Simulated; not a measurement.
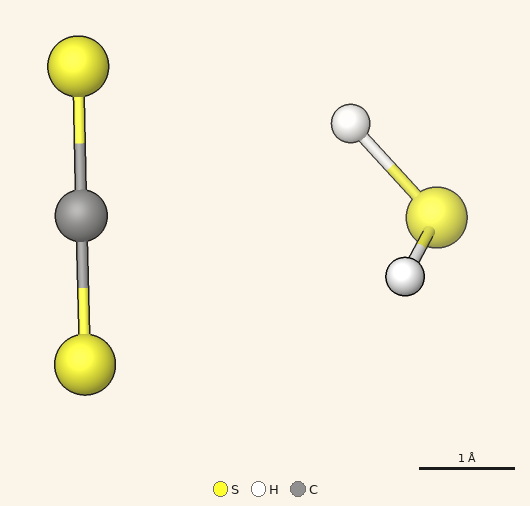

This is the input geometry for a relaxation of CH2S3. The picture is a ball-and-stick view, seen face on.

The calculation used an electronic-structure code, RKS PBE0-D4/def2-TZVP.

Input file:
```yaml
crystal:
  periodic: [false, false, false]
  atoms:
    - {symbol: S, position_ang: [-0.502668, -0.185167, -2.088519]}
    - {symbol: H, position_ang: [0.478264, -1.003405, -1.620049]}
    - {symbol: H, position_ang: [-0.086312, 0.828053, -1.279567]}
    - {symbol: S, position_ang: [-0.322335, -1.401852, 1.790980]}
    - {symbol: C, position_ang: [0.037689, 0.118774, 1.665458]}
    - {symbol: S, position_ang: [0.395463, 1.643697, 1.531697]}
basis:
  gaussian: {orbitals: def2-TZVP}
hamiltonian: {xc: pbe0, dispersion: d4}
relax: {f_tol: 0.005, max_steps: 200}
```

Launched with:
```bash
dft run in.yaml --threads 4 --pin off --events-out ev --progress --plain --max-ram 9574MiB
```

Predict the outcome.

The energy falls by 4.04 kJ/mol in 33 accepted moves (37 points after the start). The largest force component goes from 1.1 to 0.0039 eV/Å. The line search rejected the trial steps at points 12, 13, 31, 33 of the run, counted from 0. The forces were under the threshold at step 14 (counted from 0), but the run went on from there. The largest move after the best rigid fit is that of H2, 0.65 Å. By element the largest moves are H 0.65 Å, S 0.46 Å, C 0.06 Å. Near-neighbour distances that change, for instance: C5–S6 1.572 → 1.548 Å, S1–H2 1.361 → 1.342 Å. Cost: 44 s on 4 threads of Intel Xeon Platinum 8488C, with other jobs on the host.

Final geometry:

```xyz
6

S    -0.1047   -0.1292   -2.3106
H    -0.1006   -1.0417   -1.3267
H    -0.0304    0.8867   -1.4370
S    -0.0792   -1.4427    1.7830
C     0.0786    0.0949    1.6939
S     0.2364    1.6320    1.5974
```

After the run, drawn alike:

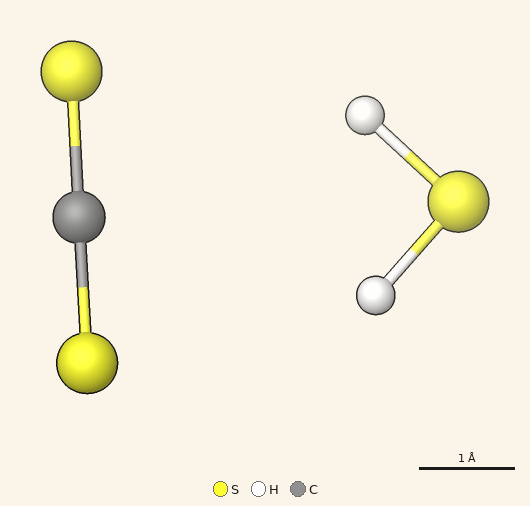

Limits of the set-up: the start holds two separate molecules, 3.0 Å apart at their closest, whose relative position is a soft coordinate.
